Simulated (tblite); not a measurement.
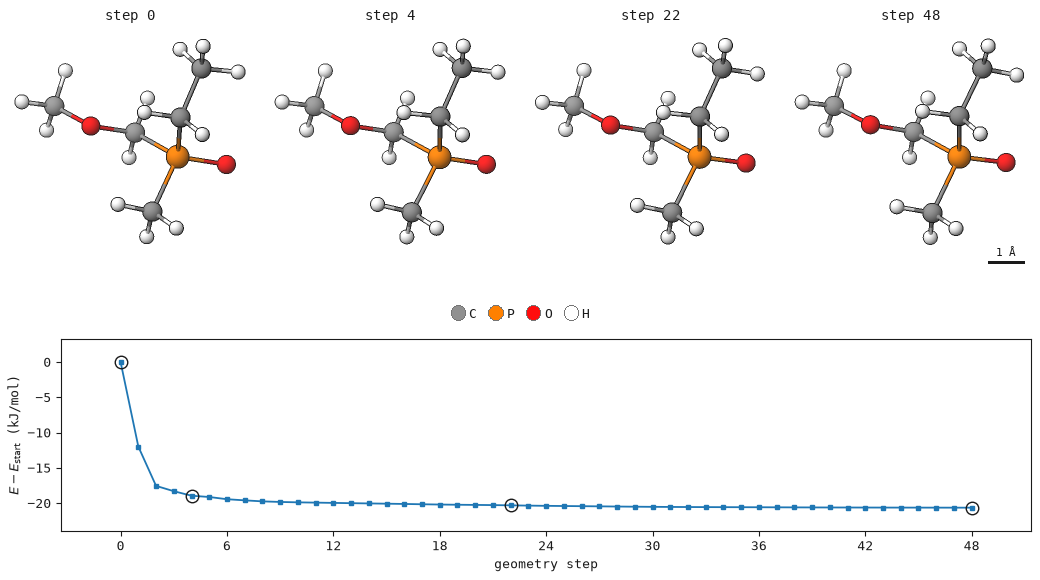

Frames of a relaxation of C$_{5}$H$_{13}$O$_{2}$P, marked on the history of the run. Style: ball-and-stick. Shown at a tilt.

Theory: GFN2-xTB geometry optimisation, gas phase (tblite). 

**Describe the path.**

Over 48 geometry steps the energy falls by 20.6 kJ/mol. The largest move after the best rigid fit is that of an H atom, 0.15 Å. Largest moves by element: H 0.15 Å, C 0.08 Å, P 0.06 Å, O 0.06 Å. Among the contacts that change: C–P 1.775 → 1.847 Å, O–P 1.511 → 1.470 Å, C–P 1.798 → 1.840 Å, C–O 1.435 → 1.402 Å. Among the angles between lasting bonds that change: C–C–H 108.1° → 111.7°, C–C–P 113.2° → 109.7°, C–P–O 112.1° → 114.9°. The run took 0.37 s on 1 thread of Arm Neoverse V1 (shared host). From step 0 to 4: the P atom moves most (0.06 Å), energy −18.9 kJ/mol. From step 4 to 22: an H atom moves most (0.07 Å), energy −1.36 kJ/mol. From step 22 to 48: an H atom moves most (0.08 Å), energy −0.33 kJ/mol.
